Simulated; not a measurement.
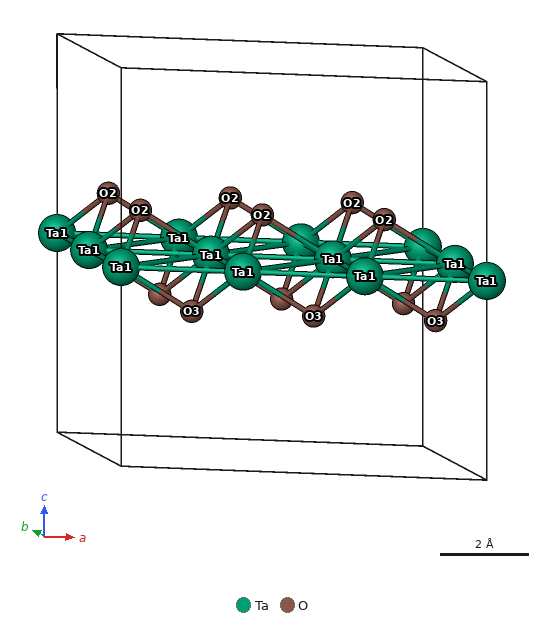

Fig. 1: The input geometry (ball-and-stick view of the 3 × 2 repeat of the cell, with the vacuum cut short, seen slightly off an axis; atoms are numbered from 1 in the order of the input). An atom can appear more than once, as a periodic image. Near neighbours in the periodic cell (some may lie outside the picture): Ta has 6 O at 1.98 Å and 6 Ta at 2.88 Å; O has 3 Ta at 1.98 Å.

## Single-point calculation of TaO2

System: TaO2 (slab, 3 atoms in the cell).
Method: DFT PBE+D3(BJ), scalar-relativistic, plane waves, PAW, PAW set soft_1, no spin polarisation.

Figures and captions count atoms from 1; the log counts them from 0 in places.

## The input
```yaml
crystal:
  lattice:
    - [2.877, 0.0, 0.0]
    - [-1.4385, 2.4915550867, 0.0]
    - [0.0, 0.0, 32.0]
  atoms:
    - { symbol: Ta, position: [0.0, 0.0, 0.5] }
    - { symbol: O, position: [0.3333333333, 0.6666666667, 0.533671875] }
    - { symbol: O, position: [0.6666666667, 0.3333333333, 0.466328125] }
  periodic: [true, true, false]
basis:
  ecutwfc: 420
kpoints:
  mp_grid: { grid: [15, 15, 1] }
hamiltonian:
  xc: pbe
  pseudopotentials: { kind: paw, paw: { folder: soft_1 } }
  dispersion: d3bj
scf:
  occupations: { method: gaussian, width: 0.1 }
output:
  forces: true
  stress: true
  eigenvalues: true
  write_density: true
  write_potential: true
  elf: true
  volumetric_format: npy
```

Launch command:
```bash
dft run input.yaml --threads 1 --pin off --max-ram 3072MiB --backend cpu --events-out ev --progress --plain --runs-dir out
```

## Output
```
Engine: dft, x86_64-unknown-linux-gnu
Pseudopotentials: kind: paw
Pseudopotential: Ta, paw, valence charge 13, recommended cutoff 420 eV (normal), [file]
Pseudopotential: O, paw, valence charge 6, recommended cutoff 420 eV (normal), [file]
Functional definition: PBE
  parameter kappa = 0.804
  parameter beta = 0.06672455060314922
  exchange = pbe_x(kappa = kappa, mu = beta*pi^2/3)
  correlation = pbe_c(beta = beta)
Crystal: 3 atoms, lattice volume = 229.383 Å³
Basis set: ecut = 420 eV, 4475 PW (Γ), exchange–correlation on 40×40×432 points (8 copies of the dense FFT grid, shifted against one another)
Bands: 17, of which v1, the nominal top of the filled ones, is band 13 counted from 1 (12 counted from 0)
Symmetry: 12 space group operations
Space group: P-3m1 (ITA 164), of the structure as read, at distance tolerance 6.1e-5 Å
k-points: 27 of 225
Non-local potential: Ta, projectors of the file, l = 0: 3, l = 1: 2, l = 2: 2, l = 3: 1
Non-local potential: O, projectors of the file, l = 0: 2, l = 1: 2, l = 2: 1
PAW form: soft (Blöchl's): semilocal exchange-correlation on the pseudo side does not see the compensation charge
PAW one-centre angular grid: Ta, 590 points (default); XC on 64 Gauss nodes
PAW one-centre angular grid: O, 110 points (default); XC on 64 Gauss nodes
Initial density: superposition of atomic densities (neutral atoms: chi_scale 0, normalization atom)
Initial wavefunctions: pseudopotential atomic-orbital guess
Functional: x = pbe(κ = 0.804, μ = 0.2195149727645171), c = pbe(β = 0.06672455060314922)
SCF iter   1: F=—  HF=-11072.861189 eV  |F-HF|=—  |Δ(HF+E_count)|=         —  Δρ=7.18e-2  dr2=1.13e1  ethr=3.10e-3  ⟨swp⟩=12.4  Hψ=4062  notcnv=0
preconditioner: auto → LDOS  [metal: Δε(μ)=0.079 eV  Ē_g=11.792 eV  σ=0.100 eV  W_gap=0.42  n_scr=18 (ndim 8)  ℏωp=8.8 eV  f_vac=0.819  D(μ)=1.25/eV (n_scr^D=10)  β→1.0]
SCF iter   2: F=—  HF=-11070.541379 eV  |F-HF|=—  |Δ(HF+E_count)|=    2.32e0  Δρ=4.03e-2  dr2=2.28e0  ethr=3.10e-3  ⟨swp⟩=6.0  Hψ=1957  notcnv=0  defer=6
SCF iter   3: F=—  HF=-11069.875546 eV  |F-HF|=—  |Δ(HF+E_count)|=   6.66e-1  Δρ=8.08e-3  dr2=1.50e-1  ethr=3.10e-3  ⟨swp⟩=5.1  Hψ=1660  notcnv=0  defer=4
SCF iter   4: F=—  HF=-11069.841533 eV  |F-HF|=—  |Δ(HF+E_count)|=   3.40e-2  Δρ=1.52e-3  dr2=4.17e-3  ethr=6.00e-4  ⟨swp⟩=3.8  Hψ=1050  notcnv=0  defer=4
SCF iter   5: F=—  HF=-11069.842158 eV  |F-HF|=—  |Δ(HF+E_count)|=   6.25e-4  Δρ=2.65e-4  dr2=9.02e-5  ethr=1.67e-5  ⟨swp⟩=3.4  Hψ=1168  notcnv=0  defer=4
SCF iter   6: F=—  HF=-11069.842319 eV  |F-HF|=—  |Δ(HF+E_count)|=   1.60e-4  Δρ=7.37e-5  dr2=1.47e-5  ethr=3.61e-7  ⟨swp⟩=3.7  Hψ=1141  notcnv=0  defer=4
SCF iter   7: F=—  HF=-11069.842316 eV  |F-HF|=—  |Δ(HF+E_count)|=   2.54e-6  Δρ=2.02e-5  dr2=1.16e-6  ethr=5.88e-8  ⟨swp⟩=3.5  Hψ=1045  notcnv=0  defer=4
SCF iter   8: F=-11069.842317 eV  HF=-11069.842317 eV  |F-HF|=6.13e-8  |Δ(HF+E_count)|=   6.10e-7  Δρ=1.79e-6  dr2=7.81e-9  ethr=4.00e-10  ⟨swp⟩=28.3  Hψ=6852  notcnv=0
SCF 1 converged in 8 iterations: F = -11069.842317 eV  dr2 = 7.81e-9
  greatest PAW one-centre occupation: 0.999 electrons in one spin orbital (limit 2), on the Ta atom at site 0 (counted from 0), in its partial waves of l = 0
```

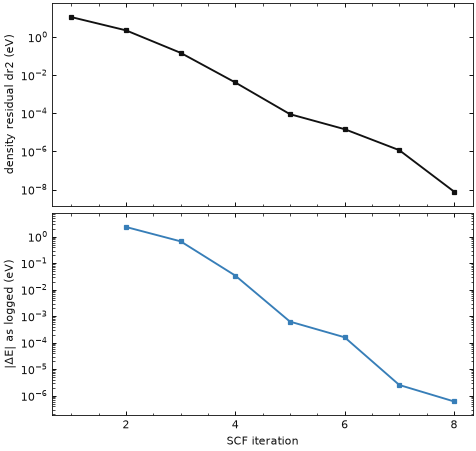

Fig. 2: Convergence of the self-consistent field: density residual dr2 and size of the energy change against the SCF iteration. The residual falls at every step.

```
WARN: The output density's exchange-correlation potential varies sharply where the density is thin. Do not read a vacuum level from v_tot or v_xc, or from such a field of the output density. On a cell that repeats whose density bears no net charge and no dipole along the vacuum's axis use v_es (v_loc + v_h of the components); under efield.dipole_correction with no amplitude use v_es + v_field, which holds any external_charges[].barrier, or the levels of the report's work_function block, which leave it out; under a non-zero efield.amplitude the vacuum is tilted and has no level; on a cell that repeats and bears such a dipole with no correction it is tilted too, and efield.dipole_correction with no amplitude gives each side of its ramp a level where efield: is served; in a cell that repeats whose density bears a net charge (total_charge, or a fill off its count) it is curved and has none; of a slab under crystal.periodic whose density bears no net charge use v_es, which has a level on each side, short of where the two are joined; of another it falls or rises all the way out and has none; of a slab beside external_charges read slab_vacuum_level instead, which it has where they leave it neutral. The grid or the basis barely resolves most such structure, and the values can differ between equally converged runs; as a rule a tighter scf.convergence.dr2_threshold does not remove it. Where the density itself ripples (under the LDA too) a higher basis.ecutwfc lessens it. The files hold the spikes' plane waves up to the density's cutoff. Files: v_tot_of_output_density and the like, and their columns of v_z.tsv (output.write_potential); v_xc_of_output_density and the like, and their columns of v_comp_z.tsv (output.write_potential_components). Measured: with its Gaussian average of σ = 0.25 Å subtracted twice, the exchange-correlation potential is over 0.1 eV at 18 of the grid points where the equally averaged density (valence and model cores) is under 1e-3 e/Å³, and 0.123 eV at the most among them, at an averaged density of 8.7e-9 e/Å³. The input density's (outcome.potential() and, of a run that writes arrays, v_tot and v_xc) is over 0.1 eV, so measured, at 42 points of its own thin density, 0.303 eV at the most. See output.write_potential in the manual, Limitations
SCF converged after 8 iterations
Free energy (F): -11069.842317 eV
Harris-Foulkes:  -11069.842317 eV  (|F-HF|=6.13e-8)
Internal energy: -11069.835307 eV  (E = F + TS)
E sigma→0 (E₀):  -11069.838812 eV
Entropy (-TS):   -0.007010 eV (-2.337 meV/atom)
Fermi energy:    -4.672395 eV
--- Per-component energies (eV) ---
  E_band       = -639.313470
  E_kinetic    = 741.282226
  E_local      = -56298.216815  (includes V_loc(G=0)·N_el)
  E_nonlocal   = 96.277902
  E_hartree    = 27716.337731
  E_xc         = -467.104605
  E_vxc        = -419.810676  (∫ρ·V_xc dr)
  E_paw        = -8631.914507  (= ΣΔE_a)
  E_vpaw       = -191.529227  (= ΣTr[D̂ρ^β])
  E_aug_tail   = 0.001745  (compensation charges beyond the density's cutoff)
  E_ewald      = 25773.960952
  E_disp       = -0.459936  (pairwise vdW)
  E_smearing   = -0.007010  (= −TS)
  E_closure    = 0.000000  (closes the sum)
  Σ components = -11069.842317   (vs F -11069.842317, Δ=0.00e0)
--- Forces (eV/Å), atoms counted from 1 ---
  atom   1  Ta     0.00000000     0.00000000     0.00000000
  atom   2  O      0.00000000    -0.00000000     3.27637409
  atom   3  O     -0.00000000     0.00000000    -3.27637409
  max |Σ_I F_I| component: 2.06e-30 eV/Å
--- 2D stress c σ (N/m, compression-positive) ---
       24.054336       0.000000       0.000000
        0.000000      24.054336       0.000000
        0.000000       0.000000       0.000000
  P = ½ c Tr σ = 24.0543 N/m
--- Band table (eV; the first three rows and the last of 27) ---
  k-point 0: bands = ["-74.3255", "-41.1680", "-40.5258", "-40.5258", "-26.9510", "-24.5120", "-13.6526", "-12.9556", "-12.9556", "-10.0131", "-9.1633", "-9.1633", "-4.4146", "-4.4146", "-2.6205", "-1.3646", "-0.3813"]
  k-point 1: bands = ["-74.3206", "-41.1517", "-40.6026", "-40.5399", "-26.8417", "-24.5836", "-13.5496", "-13.0039", "-12.8845", "-9.8774", "-9.4495", "-9.2692", "-4.4603", "-4.2536", "-2.6228", "-1.1667", "-0.3252"]
  k-point 2: bands = ["-74.3066", "-41.1057", "-40.8136", "-40.5796", "-26.5431", "-24.7770", "-13.3172", "-13.0218", "-12.6943", "-10.2136", "-9.5298", "-9.5192", "-4.5989", "-3.8312", "-2.6048", "-0.6885", "-0.1954"]
  k-point 26: bands = ["-74.1962", "-41.6099", "-41.6099", "-40.7182", "-25.2353", "-25.2353", "-12.6835", "-12.6835", "-12.1997", "-10.7690", "-10.7690", "-9.8437", "-3.4338", "-2.8689", "-2.8689", "2.5766", "2.5766"]
```

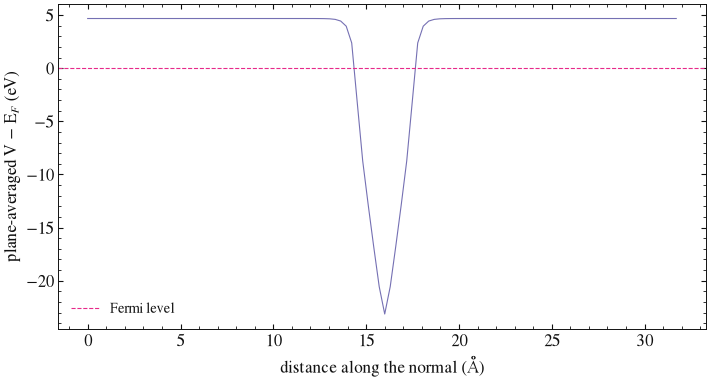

Fig. 3: Plane average of the electrostatic potential energy of an electron across the cell, from the Fermi level. The vacuum level lies 4.67 eV above the Fermi level.

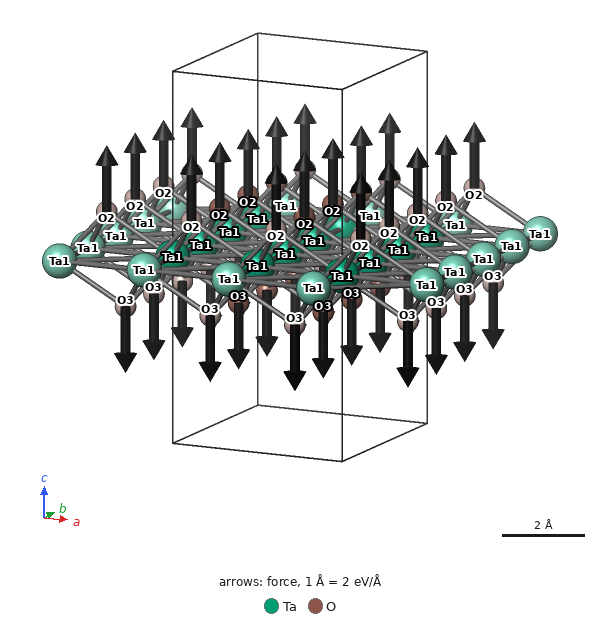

Fig. 4: Forces on the atoms as black arrows (ball-and-stick view of the 2 × 3 repeat of the cell, with the vacuum cut short, seen slightly off an axis; neighbours outside the cell are drawn fainter; atoms are numbered from 1 in the order of the input). The largest act on O2, O3 (3.28 eV/Å). The geometry is not a stationary point of this energy.

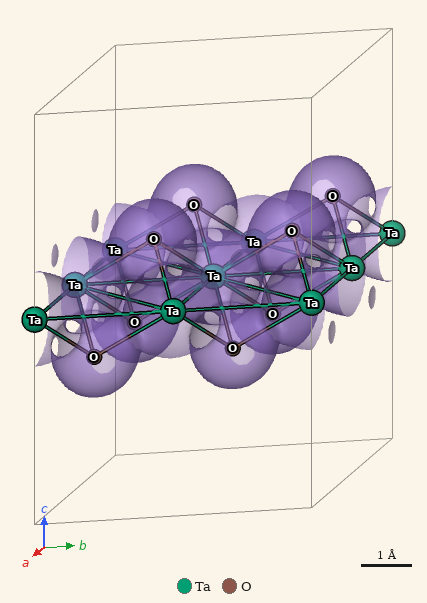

Fig. 5: Isosurface of the valence pseudo-density at 0.6 e/Å³ (purple), seen slightly off an axis. Sticks mark near contacts. At this value the density is joined into sheets; it holds about 80 % of the electrons treated as valence (semicore included). It is pinched off along the Ta–Ta (2.88 Å) contacts. On the grid the lowest density along these lines, outside the cores, is 0.86 e/Å³ (Ta–O, 1.98 Å) and 0.31 e/Å³ (Ta–Ta, 2.88 Å). The fields are those of the smooth PAW valence density.

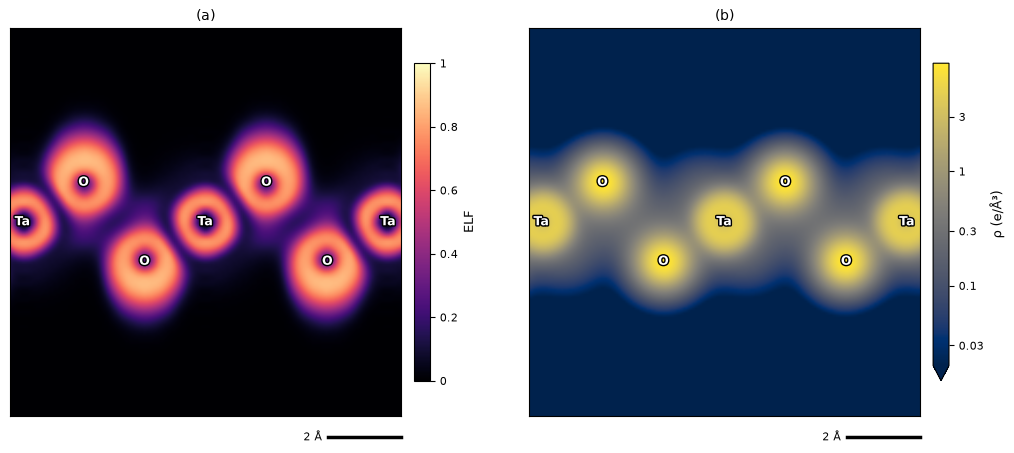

Fig. 6: (a) ELF; (b) valence electron density on the (110) plane of the calculation cell, a cut from vacuum to vacuum. Ta–O (1.98 Å): the density is about 0.88 e/Å³ at the midpoint; the ELF peaks at about 0.80 in the valence shell of O, 0.6 Å from its nucleus, and drops to about 0.20 between the two atoms; a polar contact without a shared pair, in a metal. The density dies away to nearly zero in the vacuum. The strong features right at Ta lie inside the PAW spheres (semicore, d or f shells) and say nothing about bonding.

## Results in brief

```json
{"quantity": "outcome", "value": "converged"}
{"quantity": "electrons treated", "value": "25"}
{"quantity": "free energy", "value": "−11069.8423 eV"}
{"quantity": "work function, top face", "value": "4.67 eV"}
{"quantity": "work function, bottom face", "value": "4.67 eV"}
{"quantity": "Fermi energy", "value": "−4.672 eV"}
{"quantity": "gap on the k-point mesh", "value": "none (metallic)"}
{"quantity": "work function (upper face)", "value": "4.67 eV"}
{"quantity": "largest force (length of the vector)", "value": "3.276 eV/Å"}
{"quantity": "hardware", "value": "1 thread of Intel Xeon (Sapphire Rapids), 16 GiB of memory available, shared host"}
{"quantity": "wall time", "value": "7 s"}
{"quantity": "peak memory", "value": "0.51 GiB"}
```

Warnings of the run: the exchange-correlation potential is rough where the density is thin. Spin–orbit coupling is left out, which matters for Ta. The cell holds an odd number of electrons but the run has no spin polarisation, so a band is left half filled.
